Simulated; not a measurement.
Density-of-states calculation of AcClO

- system: AcClO (P4/nmm, 6 atoms in the cell)
- method: DFT PBE0 form with exact-exchange fraction 0.35, scalar-relativistic, plane waves, PAW, no spin polarisation

Figures and captions count atoms from 1; the log counts them from 0 in places.

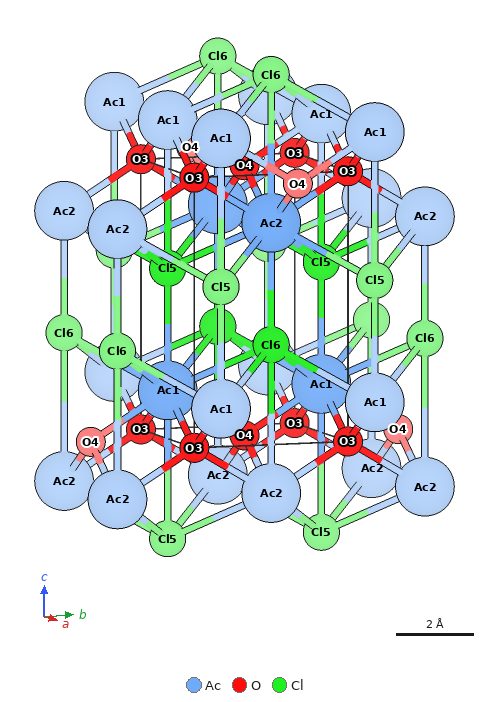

The structure (ball-and-stick view of the cell of the calculation, seen slightly off an axis; neighbours outside the cell are drawn fainter; atoms are numbered from 1 in the order of the input).

The input
```yaml
crystal:
  lattice:
    - [4.2442141776, 0.0, 0.0]
    - [0.0, 4.2442141776, 0.0]
    - [0.0, 0.0, 7.0993330895]
  atoms:
    - { symbol: Ac, position: [0.5, 0.0, 0.1789298436] }
    - { symbol: Ac, position: [0.0, 0.5, 0.8210701564] }
    - { symbol: O, position: [0.0, 0.0, 0.0] }
    - { symbol: O, position: [0.5, 0.5, 0.0] }
    - { symbol: Cl, position: [0.5, 0.0, 0.6302849976] }
    - { symbol: Cl, position: [0.0, 0.5, 0.3697150024] }
basis:
  ecutwfc: 600
  ecutrho_ratio: 5
kpoints:
  mp_grid: { grid: [4, 4, 2] }
hamiltonian:
  xc: { exchange: pbe, correlation: pbe, exx: { coeff: 0.35 } }
scf:
  occupations: { method: gaussian, width: 0.05 }
  n_extra_bands: 16
output:
  forces: true
  stress: true
  eigenvalues: true
  populations: true
  hubbard: { sites: [{ species: Ac, l: f }] }
  dos: { projected: true, de: 0.02 }
```

Run as:
```bash
dft run input.yaml --threads 8 --pin off --max-ram 12288MiB --backend cpu --events-out ev --progress --plain --runs-dir out
```

What the program printed
```
Warning: output.stress: scf.convergence.dr2_threshold = 1e-7 eV (the SCF's general default) is looser than the 6e-10 eV advised for a printed stress (1e-10 eV for each atom of the cell: 6). What an SCF threshold leaves in a stress goes as its square root, and in the free energy as the threshold itself, and one threshold admits the most on a small cell: of the crystals measured, under no hybrid functional and no lock of the moments, on runs that ended without the residual-converged pass, on stresses that held no estimate of that error, the worst erred by over 100 MPa in a component at 1e-7 eV an atom and by under 5 at 1e-10. Set scf.convergence.dr2_threshold to 6e-10 eV or tighter. The threshold is an SCF's pass mark: one that does not reach it within its budget of iterations ends unconverged, or closes short of it on a stop that the run arms, and scf.convergence.dr2_threshold's page says what that costs each kind of run
Warning: output.stress: scf.exx.energy_threshold = 1e-6 eV is looser than the 6e-8 eV advised for a stress under a hybrid functional (1e-8 eV for each atom of the cell: 6). Every SCF of the exchange loop can meet its threshold on dr2 while the loop round them stops early: no threshold on dr2 bounds what that leaves in the stress. Set scf.exx.energy_threshold to 6e-8 eV or tighter. The threshold is the loop's pass mark: a loop that does not reach it within its budget of cycles ends unconverged, and scf.exx.energy_threshold's page has the law
Ac: projections on atomic orbitals take those of the free atom [Xe 4f14] 5d10 5f0 6s2 6p6 6d1 7s2, of charge +0.00 (hamiltonian.pseudopotentials.projection_atoms); the dataset's partial waves leave at most 8.6e-6 of an orbital's norm unspanned inside its sphere
scf.n_extra_bands = 16 over 34 filled bands (N_el = 68.0): the run solves 50 bands
Engine: dft, aarch64-unknown-linux-gnu
Pseudopotentials: kind: paw
Pseudopotential: Ac, paw, valence charge 21, recommended cutoff 590 eV (normal), Ac.paw
Pseudopotential: O, paw, valence charge 6, recommended cutoff 420 eV (normal), O.paw
Pseudopotential: Cl, paw, valence charge 7, recommended cutoff 420 eV (normal), Cl.paw
Functional definition: unnamed
  parameter a_1 = 0.35
  exchange = (1 - a_1)*pbe_x + a_1*exact_x
  correlation = pbe_c
Crystal: 6 atoms, lattice volume = 127.883 Å³
Basis set: ecut = 600 eV, 4273 PW (Γ), exchange–correlation on 80×80×128 points (8 copies of the dense FFT grid, shifted against one another)
Bands: 50, of which v1, the nominal top of the filled ones, is band 34 counted from 1 (33 counted from 0)
Symmetry: 16 space group operations
Space group: P4/nmm (ITA 129), of the structure as read, at distance tolerance 5.0e-5 Å
k-points: 12 of 32
Non-local potential: Ac, projectors of the file, l = 0: 3, l = 1: 3, l = 2: 3, l = 3: 3
Non-local potential: O, projectors of the file, l = 0: 2, l = 1: 2, l = 2: 1
Non-local potential: Cl, projectors of the file, l = 0: 2, l = 1: 2, l = 2: 2
PAW form: soft (Blöchl's): semilocal exchange-correlation on the pseudo side does not see the compensation charge
PAW frozen core: Ac, regenerated for the run's functional, and the local potential with it (the file was generated under x = pbe(κ = 0.804, μ = 0.2195149727645171), c = pbe(β = 0.06672455060314922))
PAW frozen core: O, regenerated for the run's functional, and the local potential with it (the file was generated under x = pbe(κ = 0.804, μ = 0.2195149727645171), c = pbe(β = 0.06672455060314922))
PAW frozen core: Cl, regenerated for the run's functional, and the local potential with it (the file was generated under x = pbe(κ = 0.804, μ = 0.2195149727645171), c = pbe(β = 0.06672455060314922))
PAW one-centre angular grid: Ac, 590 points (default); XC on 64 Gauss nodes
PAW one-centre angular grid: O, 110 points (default); XC on 64 Gauss nodes
PAW one-centre angular grid: Cl, 110 points (default); XC on 64 Gauss nodes
Initial density: superposition of atomic densities (chi_scale 0.1, normalization cell, long waves kept (reshape's long-wave potential 0.04 eV rms))
Initial wavefunctions: pseudopotential atomic-orbital guess
Functional: x = pbe(κ = 0.804, μ = 0.2195149727645171), c = pbe(β = 0.06672455060314922), warm-up for x = 0.65 pbe(κ = 0.804, μ = 0.2195149727645171) + 0.35 exact, c = pbe(β = 0.06672455060314922)
SCF iter   1: F=—  HF=-35381.616981 eV  |F-HF|=—  |Δ(HF+E_count)|=         —  Δρ=6.55e-2  dr2=1.49e1  ethr=1.00e-1  ⟨swp⟩=8.1  Hψ=2258  notcnv=0
preconditioner: auto → none  [insulator: Δε(μ)=2.508 eV  Ē_g=12.753 eV  σ=0.050 eV  W_gap=1.00  n_scr=36 (ndim 8)  ℏωp=21.8 eV  f_vac=0.000  D(μ)=0.00/eV (n_scr^D=0)]
iter 2 solved again at ethr=1.36e-3 eV; its pass at ethr=2.19e-2 eV (dr2=9.24e-1 eV) is discarded
SCF iter   2: F=—  HF=-35377.187407 eV  |F-HF|=—  |Δ(HF+E_count)|=    4.43e0  Δρ=2.37e-2  dr2=9.28e-1  ethr=1.36e-3  ⟨swp⟩=4.7  Hψ=3206  notcnv=0  defer=4
SCF iter   3: F=—  HF=-35376.993713 eV  |F-HF|=—  |Δ(HF+E_count)|=   1.94e-1  Δρ=9.81e-3  dr2=1.47e-1  ethr=1.36e-3  ⟨swp⟩=5.2  Hψ=1594  notcnv=0  defer=1
SCF iter   4: F=—  HF=-35376.976066 eV  |F-HF|=—  |Δ(HF+E_count)|=   1.76e-2  Δρ=3.46e-3  dr2=1.30e-2  ethr=2.17e-4  ⟨swp⟩=7.0  Hψ=1920  notcnv=0  defer=2
SCF iter   5: F=-35376.978381 eV  HF=-35376.978084 eV  |F-HF|=2.97e-4  |Δ(HF+E_count)|=   2.02e-3  Δρ=9.07e-4  dr2=5.96e-4  ethr=1.91e-5  ⟨swp⟩=5.2  Hψ=1420  notcnv=0  defer=1
SCF 1 stopped early in 5 iterations: F = -35376.978381 eV  dr2 = 5.96e-4
  greatest PAW one-centre occupation: 0.994 electrons in one spin orbital (limit 2), on the Ac atom at site 1 (counted from 0), in its partial waves of l = 2
Initial density: handed on by an earlier stage of this run
Initial wavefunctions: those handed on with the density
Functional: x = 0.65 pbe(κ = 0.804, μ = 0.2195149727645171) + 0.35 exact, c = pbe(β = 0.06672455060314922)
Frozen-core exchange: fock
SCF iter   1: F=—  HF=-35374.815889 eV  |F-HF|=—  |Δ(HF+E_count)|=         —  Δρ=8.24e-3  dr2=1.28e-1  ethr=8.77e-6  ⟨swp⟩=8.3  Hψ=3010  notcnv=0
preconditioner: auto → none  [insulator: Δε(μ)=7.516 eV  Ē_g=18.579 eV  σ=0.050 eV  W_gap=1.00  n_scr=36 (ndim 8)  ℏωp=21.8 eV  f_vac=0.020  D(μ)=0.00/eV (n_scr^D=0)]
SCF iter   2: F=—  HF=-35374.775802 eV  |F-HF|=—  |Δ(HF+E_count)|=   4.01e-2  Δρ=3.90e-3  dr2=1.93e-2  ethr=8.77e-6  ⟨swp⟩=5.0  Hψ=2078  notcnv=0
SCF iter   3: F=—  HF=-35374.826739 eV  |F-HF|=—  |Δ(HF+E_count)|=   5.09e-2  Δρ=2.28e-3  dr2=8.40e-3  ethr=8.77e-6  ⟨swp⟩=5.0  Hψ=2006  notcnv=0
SCF iter   4: F=—  HF=-35374.823849 eV  |F-HF|=—  |Δ(HF+E_count)|=   2.89e-3  Δρ=5.68e-4  dr2=8.07e-4  ethr=8.77e-6  ⟨swp⟩=3.0  Hψ=1152  notcnv=0
SCF iter   5: F=—  HF=-35374.826209 eV  |F-HF|=—  |Δ(HF+E_count)|=   2.36e-3  Δρ=6.39e-4  dr2=6.26e-4  ethr=5.65e-7  ⟨swp⟩=4.4  Hψ=1839  notcnv=0
SCF iter   6: F=-35374.826028 eV  HF=-35374.826039 eV  |F-HF|=1.06e-5  |Δ(HF+E_count)|=   1.71e-4  Δρ=1.19e-4  dr2=2.29e-5  ethr=5.65e-7  ⟨swp⟩=4.0  Hψ=1240  notcnv=0
SCF 2 stopped early in 6 iterations: F = -35374.826028 eV  dr2 = 2.29e-5
  Residual-converged pass: ⟨swp⟩=5.0  Hψ=1982  notcnv=0  max |occ|·‖R‖ = 6.3e-6 eV (tolerance 6.7e-6 eV)  dr2=2.36e-5  dr2_onsite=7.69e-7  max |Δocc| = 0.0e0
  greatest PAW one-centre occupation: 0.995 electrons in one spin orbital (limit 2), on the Ac atom at site 1 (counted from 0), in its partial waves of l = 2
hybrid outer 1: dexx = +6.790e-2 eV, tail = 1.75e-4 eV
Frozen-core exchange: fock
SCF iter   1: F=—  HF=-35374.826529 eV  |F-HF|=—  |Δ(HF+E_count)|=         —  Δρ=6.89e-5  dr2=4.88e-6  ethr=1.28e-6  ⟨swp⟩=7.2  Hψ=1958  notcnv=0
preconditioner: auto → none  [insulator: Δε(μ)=7.305 eV  Ē_g=18.427 eV  σ=0.050 eV  W_gap=1.00  n_scr=36 (ndim 8)  ℏωp=21.8 eV  f_vac=0.026  D(μ)=0.00/eV (n_scr^D=0)]
SCF iter   2: F=—  HF=-35374.826528 eV  |F-HF|=—  |Δ(HF+E_count)|=   7.53e-7  Δρ=2.95e-5  dr2=1.15e-6  ethr=5.07e-9  ⟨swp⟩=3.1  Hψ=1199  notcnv=0
SCF iter   3: F=—  HF=-35374.826535 eV  |F-HF|=—  |Δ(HF+E_count)|=   6.14e-6  Δρ=3.00e-5  dr2=1.23e-6  ethr=7.86e-10  ⟨swp⟩=5.8  Hψ=2067  notcnv=0
SCF iter   4: F=—  HF=-35374.826534 eV  |F-HF|=—  |Δ(HF+E_count)|=   3.84e-7  Δρ=2.71e-6  dr2=7.69e-8  ethr=7.86e-10  ⟨swp⟩=4.0  Hψ=1264  notcnv=0
SCF iter   5: F=—  HF=-35374.826535 eV  |F-HF|=—  |Δ(HF+E_count)|=   3.81e-7  Δρ=6.55e-6  dr2=5.98e-8  ethr=2.81e-11  ⟨swp⟩=6.7  Hψ=2260  notcnv=0
SCF iter   6: F=—  HF=-35374.826534 eV  |F-HF|=—  |Δ(HF+E_count)|=   2.02e-8  Δρ=3.93e-7  dr2=3.80e-9  ethr=2.81e-11  ⟨swp⟩=4.0  Hψ=1319  notcnv=0
SCF iter   7: F=-35374.826535 eV  HF=-35374.826535 eV  |F-HF|=2.23e-9  |Δ(HF+E_count)|=   2.29e-8  Δρ=1.39e-6  dr2=2.91e-9  ethr=2.06e-12 (applied; sched 1.00e-12)  ⟨swp⟩=5.1  Hψ=1611  notcnv=0
SCF 3 converged in 7 iterations: F = -35374.826535 eV  dr2 = 2.91e-9
  Residual-converged pass: ⟨swp⟩=3.0  Hψ=1201  notcnv=0  max |occ|·‖R‖ = 7.0e-7 eV (tolerance 7.7e-7 eV)  dr2=2.91e-9  dr2_onsite=1.19e-10  max |Δocc| = 0.0e0
hybrid outer 2: dexx = +8.981e-6 eV, tail = 7.75e-8 eV, Δε = 3.05e-3 eV (about 8.04e-5 eV left of the loop's levels), ΔF = 9.28e-3 eV/Å (tail 1.04e-3)
Frozen-core exchange: fock
SCF iter   1: F=—  HF=-35374.826535 eV  |F-HF|=—  |Δ(HF+E_count)|=         —  Δρ=2.11e-6  dr2=4.05e-9  ethr=5.70e-10  ⟨swp⟩=9.6  Hψ=2187  notcnv=0
preconditioner: auto → none  [insulator: Δε(μ)=7.305 eV  Ē_g=18.426 eV  σ=0.050 eV  W_gap=1.00  n_scr=36 (ndim 8)  ℏωp=21.8 eV  f_vac=0.026  D(μ)=0.00/eV (n_scr^D=0)]
SCF iter   2: F=-35374.826535 eV  HF=-35374.826535 eV  |F-HF|=1.46e-11  |Δ(HF+E_count)|=   1.36e-9  Δρ=3.35e-7  dr2=4.39e-10  ethr=5.32e-12  ⟨swp⟩=3.2  Hψ=1216  notcnv=0
SCF 4 converged in 2 iterations: F = -35374.826535 eV  dr2 = 4.39e-10
  Residual-converged pass: ⟨swp⟩=3.0  Hψ=1333  notcnv=0  max |occ|·‖R‖ = 1.5e-6 eV (tolerance 1.5e-6 eV)  dr2=4.41e-10  dr2_onsite=1.98e-12  max |Δocc| = 0.0e0
```

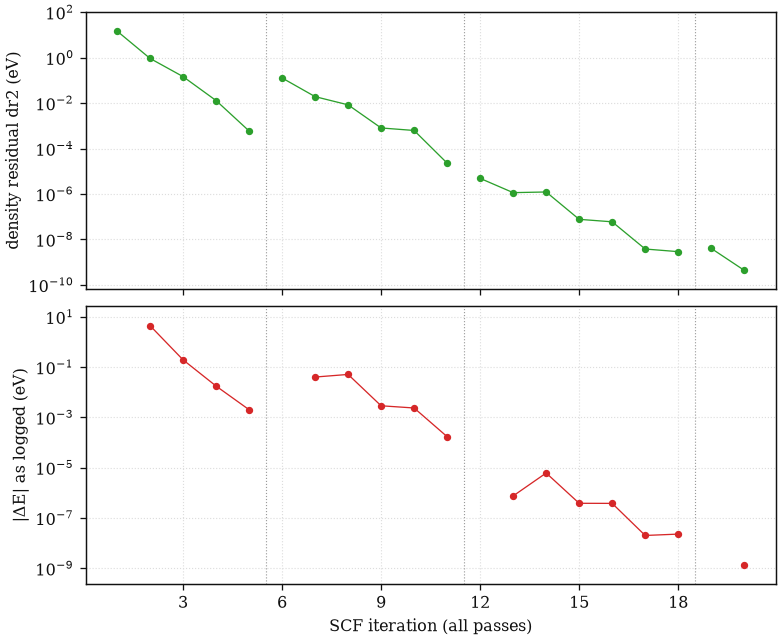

Convergence of the self-consistent field: density residual dr2 and size of the energy change against the SCF iteration. The run starts with a semilocal functional; after that each stretch between dotted lines is one SCF of the hybrid functional between two exact rebuilds of the exchange operator by the outer loop. Early passes are stopped at a loose threshold. The passes take 5, 6, 7 and 2 iterations.

```
hybrid outer 3: dexx = +1.723e-9 eV, tail = 9.11e-10 eV, Δε = 9.21e-5 eV (about 1.42e-5 eV left of the loop's levels), ΔF = 4.38e-4 eV/Å (tail 2.96e-4)
hybrid SCF converged: 3 outer / 15 inner (+5 warm-up), last move |dexx| = 1.72e-9 eV, tail = 9.11e-10 eV
Stability not checked: this state was not tested for a lower state beside it, because the functional holds exact exchange (a hybrid, or Hartree-Fock), whose exchange loop this test does not read (fock_operator; see scf.lower_state_search)
Free energy (F): -35374.826535 eV
Frozen-core exchange: fock
Harris-Foulkes:  -35374.826535 eV  (|F-HF|=1.46e-11)
Internal energy: -35374.826535 eV  (E = F + TS)
E sigma→0 (E₀):  -35374.826535 eV
Fermi energy:    10.892038 eV
--- Per-component energies (eV) ---
  E_band       = -1449.108021
  E_kinetic    = 1474.454924
  E_local      = -8431.838837  (includes V_loc(G=0)·N_el)
  E_nonlocal   = 1402.983423
  E_hartree    = 3079.765451
  E_xc         = -1079.095395
  E_vxc        = -602.307761  (∫ρ·V_xc dr)
  E_exx        = -306.397815  (= α·E_x^exact, valence–valence)
  E_paw        = -25152.745329  (= ΣΔE_a)
  E_vpaw       = -839.136737  (= ΣTr[D̂ρ^β])
  E_aug_tail   = 0.001672  (compensation charges beyond the density's cutoff)
  E_ewald      = -6360.200658
  E_core_change = -1.753970  (= ΣΔE_core)
  E_smearing   = -0.000000  (= −TS)
  E_closure    = -0.000002  (closes the sum)
  Σ components = -35374.826535   (vs F -35374.826535, Δ=7.28e-12)
--- Forces (eV/Å), atoms counted from 1 ---
  atom   1  Ac     0.00000000     0.00000000    -0.31459283
  atom   2  Ac     0.00000000     0.00000000     0.31459283
  atom   3  O      0.00000000     0.00000000     0.00000000
  atom   4  O      0.00000000     0.00000000     0.00000000
  atom   5  Cl     0.00000000     0.00000000     0.01949595
  atom   6  Cl     0.00000000     0.00000000    -0.01949595
  max |Σ_I F_I| component: 0.00e0 eV/Å
--- Stress (GPa, compression-positive) ---
       -0.553652       0.000000       0.000000
        0.000000      -0.553652       0.000000
        0.000000       0.000000      -0.451103
  P = ⅓ Tr σ = -0.5195 GPa (-5.195 kbar)
--- Band table (eV; the first three rows and the last of 12) ---
  k-point 0: bands = ["-67.0913", "-67.0911", "-67.0845", "-67.0845", "-67.0842", "-67.0842", "-67.0814", "-67.0814", "-67.0767", "-67.0764", "-26.9622", "-26.8155", "-11.1713", "-10.2548", "-8.5168", "-7.8302", "-5.6115", "-5.6115", "-4.9884", "-4.9364", "-4.9364", "-3.8609", "4.2715", "4.6445", "4.7729", "4.7729", "5.2334", "5.7050", "5.7050", "5.9887", "5.9887", "6.7130", "7.2007", "7.2007", "14.5441", "15.2366", "16.1201", "16.5514", "16.9645", "17.8583", "18.0515", "18.3469", "19.0048", "19.0048", "19.0135", "19.0190", "19.0190", "20.4940", "20.4940", "20.6763"]
  k-point 1: bands = ["-67.0912", "-67.0911", "-67.0845", "-67.0845", "-67.0842", "-67.0842", "-67.0814", "-67.0814", "-67.0767", "-67.0764", "-26.9603", "-26.8176", "-11.1690", "-10.2549", "-8.5898", "-7.7997", "-5.5941", "-5.5941", "-4.9584", "-4.9584", "-4.6334", "-4.1328", "3.6714", "4.7732", "4.7732", "5.2239", "5.4257", "5.6311", "5.6311", "6.1756", "6.1893", "6.1893", "7.0830", "7.0830", "15.5165", "15.5717", "16.3360", "16.7232", "16.8176", "17.5504", "17.7670", "18.4858", "18.4858", "18.6483", "19.4455", "19.4455", "19.4479", "20.0976", "20.0976", "20.2468"]
  k-point 2: bands = ["-67.0913", "-67.0911", "-67.0845", "-67.0844", "-67.0843", "-67.0842", "-67.0814", "-67.0814", "-67.0766", "-67.0764", "-26.9255", "-26.8213", "-11.2193", "-10.6497", "-8.4681", "-7.9661", "-5.4759", "-5.2261", "-4.9912", "-4.8575", "-4.8551", "-4.0746", "4.0313", "4.7128", "4.9816", "5.2969", "5.3890", "5.4345", "5.8176", "5.8790", "5.9771", "6.5113", "6.8311", "6.8725", "15.6411", "16.2470", "16.3428", "16.7475", "17.1503", "17.2041", "17.5892", "17.6182", "18.3816", "18.7913", "19.7150", "19.8977", "20.1091", "20.1683", "20.2122", "20.3002"]
  k-point 11: bands = ["-67.0912", "-67.0912", "-67.0846", "-67.0846", "-67.0842", "-67.0842", "-67.0814", "-67.0814", "-67.0763", "-67.0763", "-26.8270", "-26.8270", "-11.4184", "-11.4184", "-8.0754", "-8.0754", "-5.4911", "-5.4911", "-5.3755", "-5.3755", "-3.7631", "-3.7631", "4.0727", "4.0727", "4.2037", "4.2037", "5.8959", "5.8959", "6.4947", "6.4947", "6.6692", "6.6692", "7.0139", "7.0139", "17.1126", "17.1126", "17.2049", "17.2049", "18.5334", "18.5334", "18.5457", "18.5457", "19.0879", "19.0879", "19.5365", "19.5365", "19.9530", "19.9530", "20.0994", "20.0994"]
--- Löwdin populations: 6 sites ---
  site symbol       q [e]
     0     Ac     20.2187
     1     Ac     20.2187
     2      O      6.5221
     3      O      6.5221
     4     Cl      7.2095
     5     Cl      7.2095
  spilling = 0.001461 (of n_electrons = 68.000000)
--- Occupation matrices: 2 shells (Löwdin-built; ε = 2.00e-2, provisional) ---
  Ac0 f_5F: site group C4v (4mm)
  Ac0 f_5F -      Tr n = 0.2686  λ = 0.030 0.030 0.038 0.040 0.041 0.041 0.050  [7× z3 0.14 E(0.57)]
  Ac1 f_5F: site group C4v (4mm)
  Ac1 f_5F -      Tr n = 0.2686  λ = 0.030 0.030 0.038 0.040 0.041 0.041 0.050  [7× z3 0.14 E(0.57)]
  Tr n, λ and their labels are of the run-group-symmetrised matrices; stabiliser: 32 of 32 elements of G0×{1,Θ} (closed), max defect 1.5e-16 at τ = 4.2e-3
```

File populations.tsv
```
# site	symbol	l	j	q
# orbitals = lowdin
# n_electrons = 68.000000
# spilling = 0.001461
# projection_atom_Ac: [Xe 4f14] 5d10 5f0 6s2 6p6 6d1 7s2
0	Ac	0_6S	-	1.926243
0	Ac	0_7S	-	0.330949
0	Ac	1_6P	-	5.918169
0	Ac	2_5D	-	9.999911
0	Ac	2_6D	-	1.506194
0	Ac	3_5F	-	0.537272
1	Ac	0_6S	-	1.926243
1	Ac	0_7S	-	0.330949
1	Ac	1_6P	-	5.918169
1	Ac	2_5D	-	9.999911
1	Ac	2_6D	-	1.506194
1	Ac	3_5F	-	0.537272
2	O	0_2S	-	1.626450
2	O	1_2P	-	4.895672
3	O	0_2S	-	1.626450
3	O	1_2P	-	4.895672
4	Cl	0_3S	-	1.791146
4	Cl	1_3P	-	5.418307
5	Cl	0_3S	-	1.791146
5	Cl	1_3P	-	5.418307
```

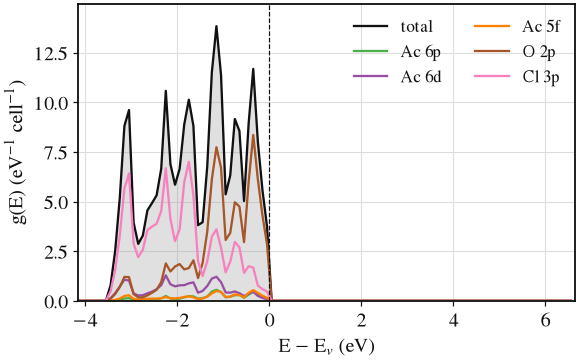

Density of states (projected on Löwdin-orthogonalised atomic shells), with energies from the valence-band top. There is a gap of 7.30 eV on the k-point mesh.

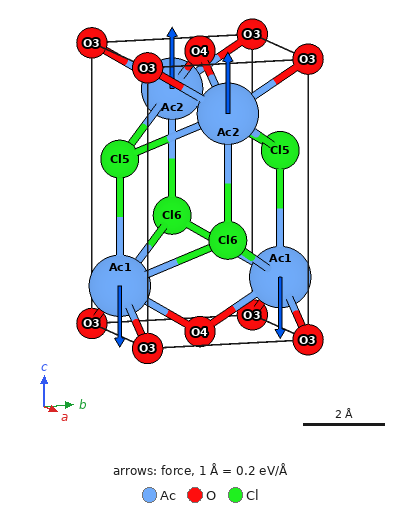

Forces on the atoms as blue arrows (ball-and-stick view of the cell of the calculation, seen slightly off an axis; atoms are numbered from 1 in the order of the input); the smallest are left out. The largest act on Ac1, Ac2 (0.31 eV/Å). The geometry is not a stationary point of this energy.

Key numbers

```csv
quantity,value
outcome,converged
space group (tolerance 0.01 Å),P4/nmm (129)
electrons treated,68
free energy,−35374.8265 eV
Fermi energy,10.892 eV
gap on the k-point mesh,7.30 eV
pressure,−0.52 GPa
largest force (length of the vector),0.315 eV/Å
hardware,"8 threads of Arm Neoverse V1, 24 GiB of memory available, shared host"
wall time,2.3 min (CPU time 16 min)
peak memory,11 GiB
```

Notes

Warnings of the run: the exchange loop's threshold is looser than advised for the stress; the SCF threshold is looser than advised for the printed stress. Spin–orbit coupling is left out, which matters for Ac.
